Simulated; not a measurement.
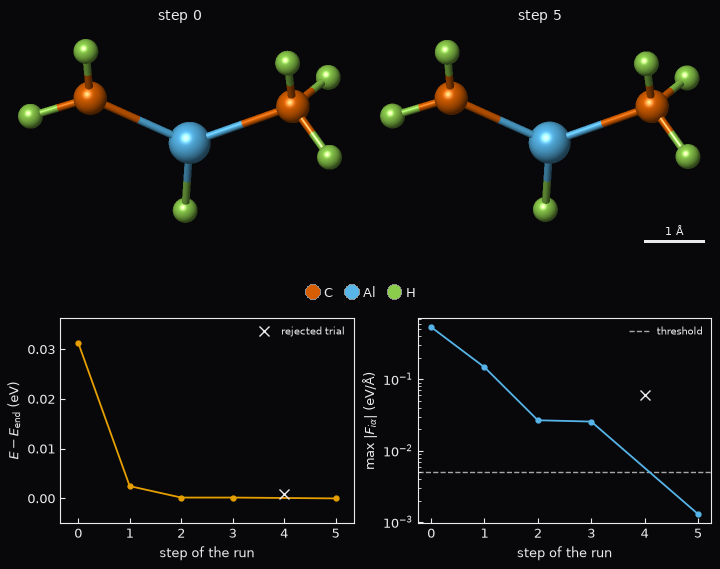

First and last geometry of a relaxation of C2H6Al (multiplicity 2), with the history of the run. A ball-and-stick model, seen from a free direction.

The start comes from PBE-D4/def2-SVP.

The calculation used UKS PBE0-D4/def2-TZVP. Settings: force threshold 0.005 eV/Å; at most 150 steps.

What do the curves and the structures tell?

Answer. It converged. An H atom moves most after the best rigid fit: 0.036 Å. Largest moves by element: H 0.036 Å, C 0.018 Å, Al 0.005 Å. Near-neighbour distances that change, for instance: C–H 1.109 → 1.090 Å, Al–C 1.946 → 1.929 Å, Al–C 1.966 → 1.952 Å, Al–H 1.605 → 1.591 Å. After 4 accepted moves (5 points after the start) the energy has fallen by 0.031 eV. The largest force component goes from 0.54 to 0.0013 eV/Å. The line search rejected the trial step at point 4 of the run, counted from 0.

Timing: the PBE0-D4/def2-TZVP relaxation behind this (9 atoms in its input) took 23 s of wall time on 2 threads (processor not recorded). The program was a development build.
